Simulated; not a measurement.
## Simulated STM of Fe(310)

Aim: Tersoff-Hamann images and vacuum spectra of Fe(310).

Method: plane-wave DFT, PBE, built-in PAW, in the first sound run; inputs show where later runs differ.

## Step 1: Starting point

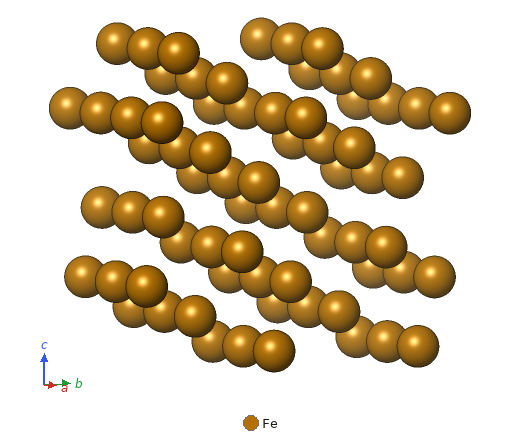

The starting structure, seen from the side, with the c axis up (iron orange). 3×2×1 cells are drawn. Some periodic images of atoms are drawn too.

The cell holds 10 atoms: 10 Fe. Cell: a = 2.870 Å, b = 4.759 Å, c = 25.168 Å, α = 90.0°, β = 90.0°, γ = 107.5°. Vacuum lies along c.

Coordinates:

```cif
data_structure
_symmetry_space_group_name_H-M 'P 1'
_symmetry_Int_Tables_number 1
_cell_length_a 2.8700
_cell_length_b 4.7594
_cell_length_c 25.1682
_cell_angle_alpha 90.000
_cell_angle_beta 90.000
_cell_angle_gamma 107.548
_cell_volume 327.78
loop_
_atom_site_label
_atom_site_type_symbol
_atom_site_fract_x
_atom_site_fract_y
_atom_site_fract_z
_atom_site_occupancy
Fe1 Fe 0.90000 0.80000 0.33773 1
Fe2 Fe 0.20000 0.40000 0.37379 1
Fe3 Fe 0.50000 0.00000 0.40985 1
Fe4 Fe 0.80000 0.60000 0.44591 1
Fe5 Fe 0.10000 0.20000 0.48197 1
Fe6 Fe 0.40000 0.80000 0.51803 1
Fe7 Fe 0.70000 0.40000 0.55409 1
Fe8 Fe 0.00000 0.00000 0.59015 1
Fe9 Fe 0.30000 0.60000 0.62621 1
Fe10 Fe 0.60000 0.20000 0.66227 1
```

## Step 2: Relaxing the slab

The structure is relaxed first, because levels and dipoles at a surface follow the positions of the outer atoms.

input.yaml reads:

```yaml
crystal:
  lattice:
    - [2.87, 0.0, 0.0]
    - [-1.435, 4.53786844, 0.0]
    - [0.0, 0.0, 25.1681631962]
  atoms:
    - { symbol: Fe, position: [0.9, 0.8, 0.3377282614], spin: 2.5 }
    - { symbol: Fe, position: [0.2, 0.4, 0.3737886478], spin: 2.5 }
    - { symbol: Fe, position: [0.5, 0.0, 0.4098490341], spin: 2.5 }
    - { symbol: Fe, position: [0.8, 0.6, 0.4459094205], spin: 2.5 }
    - { symbol: Fe, position: [0.1, 0.2, 0.4819698068], spin: 2.5 }
    - { symbol: Fe, position: [0.4, 0.8, 0.5180301932], spin: 2.5 }
    - { symbol: Fe, position: [0.7, 0.4, 0.5540905795], spin: 2.5 }
    - { symbol: Fe, position: [0.0, 0.0, 0.5901509659], spin: 2.5 }
    - { symbol: Fe, position: [0.3, 0.6, 0.6262113522], spin: 2.5 }
    - { symbol: Fe, position: [0.6, 0.2, 0.6622717386], spin: 2.5 }
magnetization:
  spin_polarized: true
kpoints:
  mp_grid: { grid: [10, 6, 1] }
hamiltonian:
  xc: pbe
scf:
  occupations: { method: fermi_dirac, width: 0.1 }
  convergence: { dr2_threshold: 1.0e-08 }
efield:
  axis: 3
  dipole_correction: true
  ramp_position: 0.97
  ramp_width: 0.06
relax:
  f_tol: 0.015
  max_steps: 90
  constraints: [{ sites: [0, 1, 2] }]
output:
  write_potential: true
  write_density: true
  volumetric_format: npy
```

Launch:

```console
$ dft run input.yaml --threads 4 --pin off --max-ram 6144MiB --backend cpu --events-out ev --progress --plain --runs-dir out
```

Numbers of over 12 decimals in the logs are rounded to 6 here.

Output:

```text
Warning: crystal.symmetry: narrowed to the stabiliser of the k-point mesh — unitary ops 2 → 1; excluded 1 operation that carries a point of the 10×6×1 mesh (shift [0, 0, 0]) off the mesh (the run samples exactly the mesh kpoints.mp_grid names, as under crystal.symmetry.detect: false, and its converged state has the mesh's symmetry, not the crystal's; ε∞, the Born charges and the force constants of a linear response (`dielectric:` by the response, `phonons.method: dfpt`) are averaged over those of the crystal's operations that the state keeps within a tolerance, where `mesh_tensors`, `unaveraged_element` or `gamma_mean_max_change_ev_ang2` stands beside them; [rest of the remark cut]
Engine: dft, x86_64-unknown-linux-gnu
Pseudopotentials: kind: paw
Pseudopotential: Fe, paw, valence charge 16, recommended cutoff 420 eV (normal), Fe.paw
Functional definition: PBE
  parameter kappa = 0.804
  parameter beta = 0.066725
  exchange = pbe_x(kappa = kappa, mu = beta*pi^2/3)
  correlation = pbe_c(beta = beta)
Crystal: 10 atoms, lattice volume = 327.782 Å³
Basis set: ecut = 420 eV, 6383 PW (Γ), exchange–correlation on 40×64×360 points (8 copies of the dense FFT grid, shifted against one another)
Bands: 111, of which v1, the nominal top of the filled ones, is band 80 counted from 1 (79 counted from 0)
Symmetry: 1 space group operations
k-points: 32 of 60 (time reversal used)
Non-local potential: Fe, projectors of the file, l = 0: 3, l = 1: 2, l = 2: 3, l = 3: 1
PAW form: soft (Blöchl's): semilocal exchange-correlation on the pseudo side does not see the compensation charge
PAW one-centre angular grid: Fe, 590 points (default); XC on 64 Gauss nodes
Initial density: superposition of atomic densities (neutral atoms: chi_scale 0, normalization atom)
Starting moments: Σ|m| = 25 μB on 10 of 10 sites
Initial wavefunctions: pseudopotential atomic-orbital guess
Functional: x = pbe(κ = 0.804, μ = 0.219515), c = pbe(β = 0.066725)
SCF iter   1: F=—  HF=-44799.119672 eV  |F-HF|=—  |Δ(HF+E_count)|=         —  Δρ=4.60e-2 (↑1.76e-2 ↓4.60e-2)  dr2=2.86e1  dr2_m=1.69e0  M=24.547 μB ∫|m|=24.841 μB  β_m=1.00  ethr=3.10e-3  p=0.000 e·Å  D=1.59e-13 V/Å  ΔV_dip=-0.00 eV  dr2_dipole=6.24e-8  V_vac-E_F(+/−)=7.48/7.48 eV  ⟨swp⟩=9.7  Hψ=35143  notcnv=0  defer=247
Mixer restart at iter 1: flushing history
efield: sawtooth ramp at fractional position 0.9700 (set: `efield.ramp_position`, or a place that a band, a saddle search or an elastic batch's reference lends), width 0.0600; the density the first Hamiltonian is built on has a dipole p = 0.000 e·Å; the dipole correction subtracts the counter field D = 1.59e-13 V/Å, which shifts the + side's vacuum level by -0.00 eV against the − side's; the planar-averaged density in the ramp window peaks in size at 4.2e-5 e/Å³
preconditioner: auto → LDOS  [metal: Δε(μ)=0.007 eV  Ē_g=6.372 eV  σ=0.100 eV  W_gap=0.02  n_scr=76 (ndim 8)  ℏωp=18.3 eV  f_vac=0.563  D(μ)=11.63/eV (n_scr^D=90)]
spin=Collinear: LDOS preconditioning applied to the charge; magnetization (m = ρ↑ − ρ↓) channel mixes plain (no charge-response kernel on spin).
SCF iter   2: F=—  HF=-44795.545243 eV  |F-HF|=—  |Δ(HF+E_count)|=    3.57e0  Δρ=1.37e-2 (↑1.37e-2 ↓1.12e-2)  dr2=4.42e0  dr2_m=2.18e-1  M=24.797 μB ∫|m|=25.611 μB  β_m=0.35  ethr=3.10e-3  p=0.000 e·Å  D=2.28e-6 V/Å  ΔV_dip=-0.00 eV  dr2_dipole=6.56e-10  V_vac-E_F(+/−)=5.75/5.75 eV  ⟨swp⟩=3.0  Hψ=13179  notcnv=0  defer=554
density mixer auto → msr1: a metal under ldos (density of states about μ 2.75 of a free-electron gas's, 76 screened modes)
SCF iter   3: F=—  HF=-44798.222039 eV  |F-HF|=—  |Δ(HF+E_count)|=    2.68e0  Δρ=6.41e-3 (↑6.41e-3 ↓4.55e-3)  dr2=3.75e-1  dr2_m=4.13e-2  M=24.766 μB ∫|m|=25.790 μB  β_m=0.44  ethr=2.76e-3  p=0.000 e·Å  D=8.16e-7 V/Å  ΔV_dip=-0.00 eV  dr2_dipole=1.62e-10  V_vac-E_F(+/−)=4.70/4.70 eV  ⟨swp⟩=2.3  Hψ=9538  notcnv=0  defer=531
SCF iter   4: F=—  HF=-44800.084095 eV  |F-HF|=—  |Δ(HF+E_count)|=    1.86e0  Δρ=4.33e-3 (↑4.33e-3 ↓2.69e-3)  dr2=5.29e-2  dr2_m=2.69e-2  M=24.918 μB ∫|m|=26.062 μB  β_m=0.66  ethr=2.35e-4  p=0.000 e·Å  D=9.02e-7 V/Å  ΔV_dip=-0.00 eV  dr2_dipole=1.90e-10  V_vac-E_F(+/−)=4.12/4.12 eV  ⟨swp⟩=3.0  Hψ=12882  notcnv=0  defer=519
SCF iter   5: F=—  HF=-44800.683044 eV  |F-HF|=—  |Δ(HF+E_count)|=         —  Δρ=5.79e-3 (↑5.79e-3 ↓3.99e-3)  dr2=6.38e-2  dr2_m=6.57e-2  M=25.463 μB ∫|m|=26.638 μB  β_m=0.66  ethr=3.31e-5  p=-0.000 e·Å  D=-7.88e-7 V/Å  ΔV_dip=0.00 eV  dr2_dipole=1.22e-8  V_vac-E_F(+/−)=4.01/4.01 eV  ⟨swp⟩=2.7  Hψ=14611  notcnv=0  defer=513
SCF iter   6: F=—  HF=-44800.683793 eV  |F-HF|=—  |Δ(HF+E_count)|=   7.48e-4  Δρ=1.55e-3 (↑1.26e-3 ↓1.55e-3)  dr2=1.13e-2  dr2_m=2.91e-3  M=25.430 μB ∫|m|=26.646 μB  β_m=0.68  ethr=3.31e-5  p=0.000 e·Å  D=7.45e-7 V/Å  ΔV_dip=-0.00 eV  dr2_dipole=3.55e-9  V_vac-E_F(+/−)=3.92/3.92 eV  ⟨swp⟩=2.6  Hψ=13402  notcnv=0  defer=507
SCF iter   7: F=—  HF=-44800.690160 eV  |F-HF|=—  |Δ(HF+E_count)|=   6.37e-3  Δρ=1.64e-3 (↑1.64e-3 ↓5.99e-4)  dr2=6.86e-3  dr2_m=2.71e-3  M=25.461 μB ∫|m|=26.683 μB  β_m=0.59  ethr=7.05e-6  p=-0.000 e·Å  D=-6.70e-8 V/Å  ΔV_dip=0.00 eV  dr2_dipole=4.09e-9  V_vac-E_F(+/−)=3.92/3.92 eV  ⟨swp⟩=2.8  Hψ=14733  notcnv=0  defer=511
SCF iter   8: F=—  HF=-44800.687639 eV  |F-HF|=—  |Δ(HF+E_count)|=   2.52e-3  Δρ=3.14e-4 (↑3.01e-4 ↓3.14e-4)  dr2=2.75e-4  dr2_m=2.39e-4  M=25.463 μB ∫|m|=26.689 μB  β_m=0.67  ethr=4.29e-6  p=0.000 e·Å  D=3.95e-7 V/Å  ΔV_dip=-0.00 eV  dr2_dipole=2.53e-10  V_vac-E_F(+/−)=3.93/3.93 eV  ⟨swp⟩=2.7  Hψ=13059  notcnv=0  defer=509
SCF iter   9: F=—  HF=-44800.687748 eV  |F-HF|=—  |Δ(HF+E_count)|=   1.09e-4  Δρ=9.19e-5 (↑8.93e-5 ↓9.19e-5)  dr2=8.55e-5  dr2_m=6.04e-6  M=25.471 μB ∫|m|=26.698 μB  β_m=0.72  ethr=1.72e-7  p=0.000 e·Å  D=3.94e-8 V/Å  ΔV_dip=-0.00 eV  dr2_dipole=3.48e-10  V_vac-E_F(+/−)=3.94/3.94 eV  ⟨swp⟩=2.7  Hψ=13070  notcnv=0  defer=509
SCF iter  10: F=—  HF=-44800.687786 eV  |F-HF|=—  |Δ(HF+E_count)|=   3.83e-5  Δρ=5.36e-5 (↑2.44e-5 ↓5.36e-5)  dr2=1.41e-5  dr2_m=1.74e-6  M=25.474 μB ∫|m|=26.701 μB  β_m=0.77  ethr=5.34e-8  p=0.000 e·Å  D=2.21e-7 V/Å  ΔV_dip=-0.00 eV  dr2_dipole=7.50e-10  V_vac-E_F(+/−)=3.94/3.94 eV  ⟨swp⟩=2.0  Hψ=9412  notcnv=0  defer=509
SCF iter  11: F=—  HF=-44800.687791 eV  |F-HF|=—  |Δ(HF+E_count)|=   4.93e-6  Δρ=5.93e-5 (↑5.93e-5 ↓1.47e-5)  dr2=1.14e-5  dr2_m=2.20e-6  M=25.477 μB ∫|m|=26.704 μB  β_m=0.61  ethr=8.80e-9  p=-0.000 e·Å  D=-2.51e-7 V/Å  ΔV_dip=0.00 eV  dr2_dipole=1.74e-9  V_vac-E_F(+/−)=3.94/3.94 eV  ⟨swp⟩=2.9  Hψ=14246  notcnv=0  defer=509
[...]
density mixer auto → msr1: a metal under ldos (density of states about μ 2.56 of a free-electron gas's, 76 screened modes)
SCF iter   3: F=—  HF=-44800.755521 eV  |F-HF|=—  |Δ(HF+E_count)|=   4.75e-6  Δρ=1.88e-4 (↑1.88e-4 ↓1.16e-4)  dr2=1.72e-4  dr2_m=1.75e-5  M=25.107 μB ∫|m|=26.261 μB  β_m=0.57  ethr=3.99e-7  p=-0.006 e·Å  D=-3.45e-3 V/Å  ΔV_dip=0.09 eV  dr2_dipole=4.57e-5  V_vac-E_F(+/−)=4.03/3.95 eV  ⟨swp⟩=1.1  Hψ=7114  notcnv=0  defer=513
SCF iter   4: F=—  HF=-44800.755560 eV  |F-HF|=—  |Δ(HF+E_count)|=   3.91e-5  Δρ=4.44e-5 (↑4.44e-5 ↓4.41e-5)  dr2=1.36e-5  dr2_m=2.03e-6  M=25.107 μB ∫|m|=26.262 μB  β_m=0.62  ethr=1.08e-7  p=-0.006 e·Å  D=-3.36e-3 V/Å  ΔV_dip=0.08 eV  dr2_dipole=4.05e-7  V_vac-E_F(+/−)=4.03/3.94 eV  ⟨swp⟩=2.2  Hψ=10830  notcnv=0  defer=513
SCF iter   5: F=—  HF=-44800.755570 eV  |F-HF|=—  |Δ(HF+E_count)|=   1.05e-5  Δρ=3.99e-5 (↑3.99e-5 ↓1.65e-5)  dr2=9.03e-6  dr2_m=1.39e-6  M=25.108 μB ∫|m|=26.263 μB  β_m=0.59  ethr=8.52e-9  p=-0.006 e·Å  D=-3.29e-3 V/Å  ΔV_dip=0.08 eV  dr2_dipole=2.75e-6  V_vac-E_F(+/−)=4.03/3.94 eV  ⟨swp⟩=2.4  Hψ=13032  notcnv=0  defer=513
SCF iter   6: F=—  HF=-44800.755571 eV  |F-HF|=—  |Δ(HF+E_count)|=   6.48e-7  Δρ=1.31e-5 (↑1.31e-5 ↓1.01e-5)  dr2=3.57e-6  dr2_m=1.71e-7  M=25.108 μB ∫|m|=26.263 μB  β_m=0.54  ethr=5.64e-9  p=-0.006 e·Å  D=-3.26e-3 V/Å  ΔV_dip=0.08 eV  dr2_dipole=9.42e-8  V_vac-E_F(+/−)=4.02/3.94 eV  ⟨swp⟩=2.5  Hψ=11645  notcnv=0  defer=513
SCF iter   7: F=—  HF=-44800.755572 eV  |F-HF|=—  |Δ(HF+E_count)|=   4.84e-7  Δρ=6.54e-6 (↑6.54e-6 ↓4.72e-6)  dr2=8.60e-7  dr2_m=4.30e-8  M=25.107 μB ∫|m|=26.263 μB  β_m=0.58  ethr=2.23e-9  p=-0.006 e·Å  D=-3.22e-3 V/Å  ΔV_dip=0.08 eV  dr2_dipole=2.92e-8  V_vac-E_F(+/−)=4.02/3.94 eV  ⟨swp⟩=1.8  Hψ=8810  notcnv=0  defer=513
SCF iter   8: F=—  HF=-44800.755572 eV  |F-HF|=—  |Δ(HF+E_count)|=   1.29e-7  Δρ=3.44e-6 (↑3.44e-6 ↓2.74e-6)  dr2=1.53e-7  dr2_m=1.60e-8  M=25.107 μB ∫|m|=26.263 μB  β_m=0.57  ethr=5.38e-10  p=-0.006 e·Å  D=-3.21e-3 V/Å  ΔV_dip=0.08 eV  dr2_dipole=1.47e-8  V_vac-E_F(+/−)=4.02/3.94 eV  ⟨swp⟩=2.0  Hψ=9391  notcnv=0  defer=513
SCF iter   9: F=—  HF=-44800.755572 eV  |F-HF|=—  |Δ(HF+E_count)|=   6.01e-8  Δρ=2.19e-6 (↑2.19e-6 ↓1.11e-6)  dr2=2.46e-8  dr2_m=6.13e-9  M=25.107 μB ∫|m|=26.263 μB  β_m=0.60  ethr=9.57e-11  p=-0.006 e·Å  D=-3.21e-3 V/Å  ΔV_dip=0.08 eV  dr2_dipole=8.00e-9  V_vac-E_F(+/−)=4.02/3.94 eV  ⟨swp⟩=2.1  Hψ=10368  notcnv=0  defer=513
SCF iter  10: F=—  HF=-44800.755572 eV  |F-HF|=—  |Δ(HF+E_count)|=   2.16e-8  Δρ=1.14e-6 (↑1.14e-6 ↓6.86e-7)  dr2=4.91e-9  dr2_m=1.20e-9  M=25.107 μB ∫|m|=26.263 μB  β_m=0.57  ethr=1.54e-11  p=-0.006 e·Å  D=-3.20e-3 V/Å  ΔV_dip=0.08 eV  dr2_dipole=9.86e-13  V_vac-E_F(+/−)=4.02/3.94 eV  ⟨swp⟩=3.2  Hψ=14425  notcnv=0  defer=513
SCF iter  11: F=-44800.755572 eV  HF=-44800.755572 eV  |F-HF|=1.36e-9  |Δ(HF+E_count)|=  2.26e-10  Δρ=7.99e-7 (↑4.05e-7 ↓7.99e-7)  dr2=4.55e-9  dr2_m=7.86e-10  M=25.107 μB ∫|m|=26.263 μB  ethr=3.07e-12  p=-0.006 e·Å  D=-3.20e-3 V/Å  ΔV_dip=0.08 eV  dr2_dipole=8.53e-11  V_vac-E_F(+/−)=4.02/3.94 eV  ⟨swp⟩=6.2  Hψ=40429  notcnv=0
SCF 4 converged in 11 iterations: F = -44800.755572 eV  dr2 = 4.55e-9
relax step   4: F+E_penalty+E_count = -44800.75557176 eV  Δ(F+E_penalty+E_count) = -3.957e-4 eV  max|allowed force component| = 9.514e-3 eV/Å  Δτ_max = 0.0160 Å  (11 SCF iters, accepted)
NSCF: frozen V_eff on 32 k-points
the band table was solved once a step of the walk had ended and its energy, with any forces and stress, was formed, with the checks that follow a solve (39520 applications of the Hamiltonian). They found nothing against the state; the energy, forces and stress were not computed again (output.eigenvalues in the input reference)
WARN: The output density's exchange-correlation potential varies sharply where the density is thin. Do not read a vacuum level from v_tot or v_xc, or from such a field of the output density. On a cell that repeats whose density bears no net charge and no dipole along the vacuum's axis use v_es (v_loc + v_h of the components); under efield.dipole_correction with no amplitude use v_es + v_field, which holds any externa [...]
SCF converged after 11 iterations
Magnetization: 25.1073 μB (92.5537 up, 67.4463 down)
Absolute magnetization: 26.2639 μB (∫|ρ↑−ρ↓|, with the PAW one-centre terms)
Spin contamination: 0.4588 ħ² per cell (⟨S²⟩ above its minimum at these occupations)
Per-site moments (μB) at R_I (Å): [(2.939199, 1.025266), (2.657304, 1.016502), (2.343088, 1.017062), (2.364159, 1.014210), (2.273131, 1.016654), (2.261701, 1.014210), (2.409212, 1.016654), (2.263702, 0.983477), (2.681478, 1.022201), (2.841811, 0.983477)]
Free energy (F): -44800.755572 eV
Harris-Foulkes:  -44800.755572 eV  (|F-HF|=1.36e-9)
Internal energy: -44800.423812 eV  (E = F + TS)
E sigma→0 (E₀):  -44800.589692 eV
Entropy (-TS):   -0.331760 eV (-33.176 meV/atom)
Fermi energy:    3.953451 eV
Dipole field:    D = -0.003192 V/Å  (p = -0.005781 e·Å, saw-weighted, corrected)
Work function:   Φ+ = 4.0226 eV   Φ− = 3.9423 eV
Levels:          The Fermi level and band energies are counted from a zero that moves with the ramp; work functions are not
--- Per-component energies (eV) ---
  E_band       = -4444.274078
  E_kinetic    = 3486.194529
  E_local      = -333232.731595  (includes V_loc(G=0)·N_el)
  E_nonlocal   = 2209.434835
  E_hartree    = 163804.250621
  E_xc         = -1167.271260
  E_vxc        = -1502.135564  (∫ρ·V_xc dr)
  E_paw        = -13678.171687  (= ΣΔE_a)
  E_vpaw       = -3013.499173  (= ΣTr[D̂ρ^β])
  E_aug_tail   = 0.008091  (compensation charges beyond the density's cutoff)
  E_efield     = 0.000009  (sawtooth field / dipole correction)
  E_vefield    = -0.029185  (∫n·V_field dr)
  E_ewald      = 133777.862646
  E_smearing   = -0.331760  (= −TS)
  E_closure    = -0.000000  (closes the sum)
  Σ components = -44800.755572   (vs F -44800.755572, Δ=0.00e0)
--- Forces (eV/Å), atoms counted from 1 ---
  atom   1  Fe     0.00000214     0.19768711     0.67513811
  atom   2  Fe    -0.00120364    -0.04421387    -0.25696677
  atom   3  Fe     0.00102901    -0.14580291    -0.42001648
  atom   4  Fe     0.00000877     0.00030196     0.00271664
  atom   5  Fe    -0.00004204    -0.00004947    -0.00069960
  atom   6  Fe     0.00007575     0.00214198    -0.00381540
  atom   7  Fe    -0.00002313     0.00241946     0.00500896
  atom   8  Fe    -0.00003981     0.00066496    -0.00616946
  atom   9  Fe     0.00010068    -0.00361887    -0.00115944
  atom  10  Fe     0.00009193    -0.00951450     0.00593776
  max |Σ_I F_I| component: 2.57e-5 eV/Å
--- Band table (eV; the first three rows and the last of 64) ---
  k-point 0 ↑: bands = [... 76 lower, 2.4294, 2.4566, 2.5432, 2.5817, 2.6357, 2.7052, 2.7280, 2.7477, ... 27 higher]
  k-point 1 ↑: bands = [... 76 lower, 2.4757, 2.4844, 2.5108, 2.6533, 2.6678, 2.7516, 2.7557, 2.7939, ... 27 higher]
  k-point 2 ↑: bands = [... 76 lower, 2.5281, 2.5831, 2.6530, 2.7010, 2.7370, 2.7596, 2.8007, 2.8630, ... 27 higher]
  k-point 31 ↓: bands = [... 76 lower, 5.5030, 5.5595, 5.5878, 5.6075, 5.7672, 5.7972, 5.8200, 5.8289, ... 27 higher]
--- Relaxed structure (4 steps of the walk, 4 accepted, 0 SCFs on fresh bases) ---
  F+E_penalty+E_count = -44800.75557176 eV   max|allowed force component| = 9.514e-3 eV/Å
  atoms:
    - { symbol: Fe, position: [0.9, 0.8, 0.3377282614] }
    - { symbol: Fe, position: [0.2, 0.4, 0.373789] }
    - { symbol: Fe, position: [0.5, 0.0, 0.4098490341] }
    - { symbol: Fe, position: [0.800063, 0.599837, 0.444777] }
    - { symbol: Fe, position: [0.100596, 0.200780, 0.480831] }
    - { symbol: Fe, position: [0.401427, 0.802407, 0.515202] }
    - { symbol: Fe, position: [0.702593, 0.404634, 0.551461] }
    - { symbol: Fe, position: [0.000393304, -5.698494119488842e-6, 0.586220] }
    - { symbol: Fe, position: [0.301195, 0.601394, 0.623488] }
    - { symbol: Fe, position: [0.594023, 0.187142, 0.653933] }
```

The job ended after 3.1 min (4 threads of Intel Xeon 6975P-C (Granite Rapids), shared host; peak memory 2.2 GiB; 12 min of CPU time).

Step by step:

```
step  energy less that of the first step (eV)  largest force component (eV/Å)
   1                                   0.0000                          0.6974
   2                                  -0.0501                          0.3459
   3                                  -0.0674                          0.0348
   4                                  -0.0678                          0.0095
```

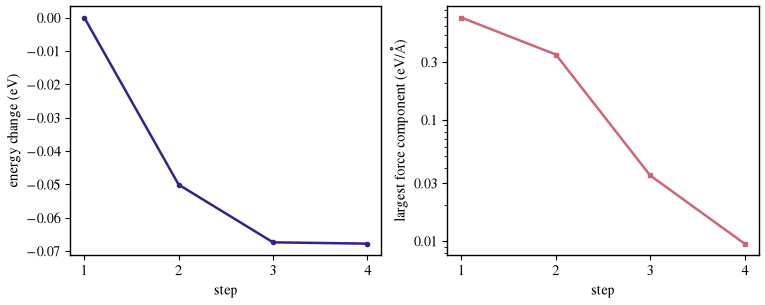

Energy and largest force along the relaxation.

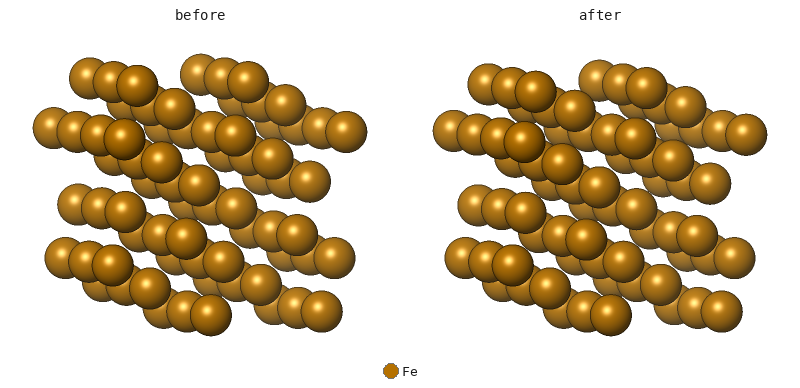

Before and after, at one scale.

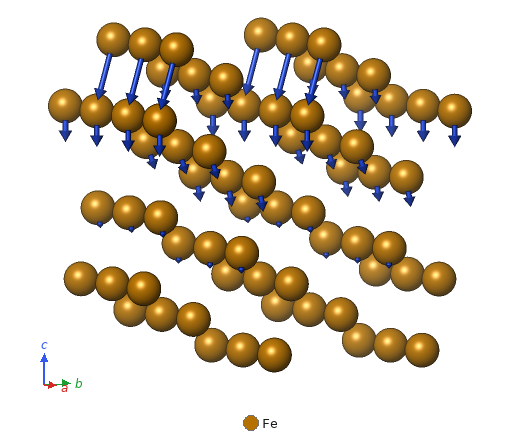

Displacements in the relaxation, exaggerated; the longest in the cell stands for 0.22 Å. 3×2×1 cells are drawn. Some periodic images of atoms are drawn too.

The atoms that moved most (Å):

```
atom     dx      dy      dz  length
Fe10  0.001  -0.058  -0.210   0.218
 Fe8  0.001   0.000  -0.099   0.099
 Fe6  0.001   0.011  -0.071   0.072
 Fe7  0.001   0.021  -0.066   0.069
 Fe9  0.001   0.006  -0.069   0.069
 Fe5  0.001   0.004  -0.029   0.029
 Fe4  0.000  -0.001  -0.028   0.029
```

The relaxed structure:

```cif
data_structure
_symmetry_space_group_name_H-M 'P 1'
_symmetry_Int_Tables_number 1
_cell_length_a 2.8700
_cell_length_b 4.7594
_cell_length_c 25.1682
_cell_angle_alpha 90.000
_cell_angle_beta 90.000
_cell_angle_gamma 107.548
_cell_volume 327.78
loop_
_atom_site_label
_atom_site_type_symbol
_atom_site_fract_x
_atom_site_fract_y
_atom_site_fract_z
_atom_site_occupancy
Fe1 Fe 0.90000 0.80000 0.33773 1
Fe2 Fe 0.20000 0.40000 0.37379 1
Fe3 Fe 0.50000 0.00000 0.40985 1
Fe4 Fe 0.80006 0.59984 0.44478 1
Fe5 Fe 0.10060 0.20078 0.48083 1
Fe6 Fe 0.40143 0.80241 0.51520 1
Fe7 Fe 0.70259 0.40463 0.55146 1
Fe8 Fe 0.00039 0.99999 0.58622 1
Fe9 Fe 0.30120 0.60139 0.62349 1
Fe10 Fe 0.59402 0.18714 0.65393 1
```

This step gave:

```
energy at zero smearing        : -44800.5897 eV
total moment                   : 25.11 μB
work function, upper face      : 4.023 eV
work function, lower face      : 3.942 eV
dipole along the normal        : -0.005781 e·Å
step between the vacuum levels : 0.08035 eV
```

(Part 1 of 3 ends here.)

[Logs are printed without paths, hosts, clocks, repeated set-up lines and the standing remarks that a program may print on its own settings, such as how far it seeks lower states.]

[Hosts, paths, dates, database ids (printed as entryN), source tags and the programs' standing remarks are cut or masked in the printed files.]
